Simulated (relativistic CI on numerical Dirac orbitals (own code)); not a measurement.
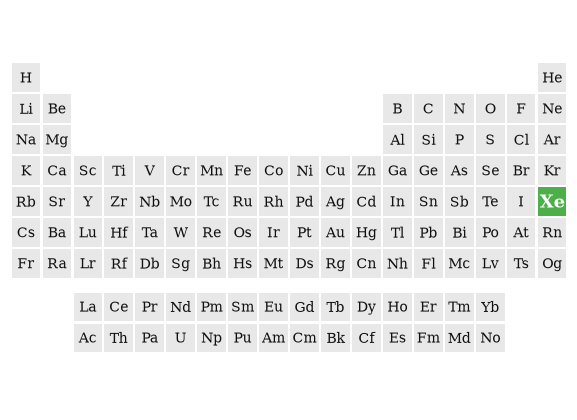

**Figure 1.** The place of xenon in the periodic table.

**Relativistic CI calculation, with input and output: Xe⁶⁺**

System: Xe⁶⁺.
Method: Dirac-Coulomb-Breit CI, KLI orbitals optimised for each configuration, model QED (radiative potential, 1s self-energy scaled to tabulated hydrogen-like ionisation energies), numerical settings as typed (relativistic CI on numerical Dirac orbitals, in-house).

### Input
```
atom Xe  Z=54  charge=6  electrons=48
nucleus A=132  rms_radius_fm=4.7859
hamiltonian dirac-coulomb  breit=on  qed=on  c_scale=1
orbitals kli  potential=per-configuration
slater_scale 1
correlation none
mixing on
grid step=0.0125 r_max=28.7
scf mixing=0.4 start=green max_iterations=93 tolerance=2e-08 node_fill=0.05
configurations
  [Kr] 4d10 5s2
  [Kr] 4d10 5s2
end
```

Hardware: 1 CPU thread, shared host.

The run was one of a batch that the task file lists, launched with:
```bash
python <driver script> task.json out
```

The program writes its results to a structured record and prints no log; tables and figures of this report are taken from that record.

### What the run reported

```
quantity                   value
 outcome  refused by the program
```

### What went wrong

One thing in this input was made wrong on purpose: configuration. The program refused the input; the driver noted: a configuration is listed twice.
